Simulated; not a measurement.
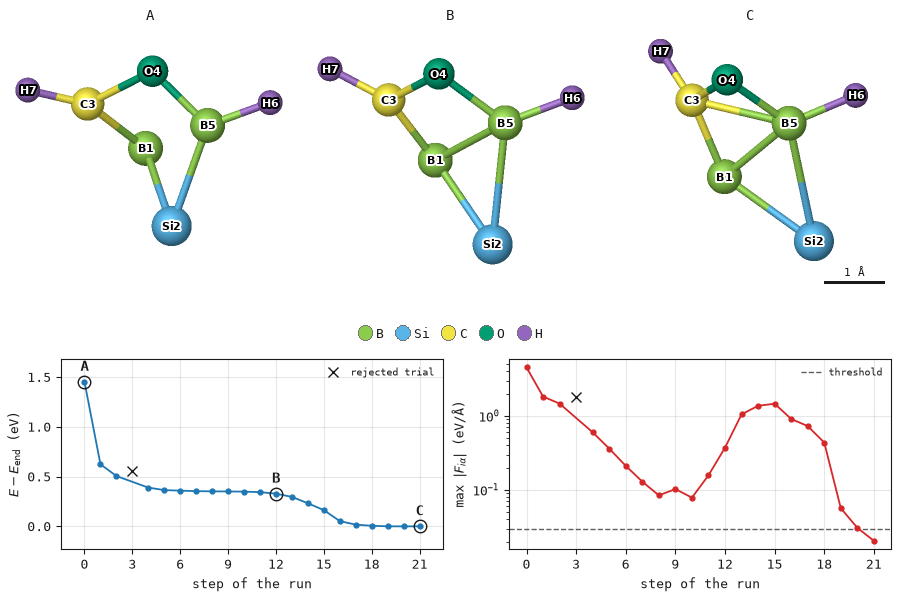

Frames of a relaxation of CH$_{2}$B$_{2}$OSi, marked on the history of the run. Style: ball-and-stick. Shown at a tilt.

It is one of the separated reactants of a reaction.

Level of theory: RKS PBE-D4/def2-SVP. Set-up: force threshold 0.03 eV/Å; at most 250 steps.

### Describe the path.

After 20 accepted moves (21 points after the start) the energy has fallen by 1.453 eV. Largest force component: 4.5 eV/Å at the start, 0.02 eV/Å at the end. The line search rejected the trial step at point 3 of the run. H7 moves most after the best rigid fit: 1.02 Å. By element the largest moves are H 1.02 Å, B 0.94 Å, Si 0.89 Å, O 0.72 Å, C 0.21 Å. Near-neighbour distances that change, for instance: Si2–C3 2.512 → 3.162 Å, C3–B5 2.195 → 1.761 Å, B1–B5 2.140 → 1.752 Å, Si2–B5 1.871 → 2.227 Å. Bond angles that change, for instance: Si2–B1–C3 90.5° → 141.2°, Si2–B5–H6 131.2° → 98.0°, C3–O4–B5 103.9° → 76.9°. Cost: 27 s on 2 threads of AMD EPYC 7R32, with other jobs on the host. From step 0 to 12: Si2 moves most (0.52 Å), energy −1.124 eV. From step 12 to 21: H7 moves most (0.67 Å), energy −0.328 eV.
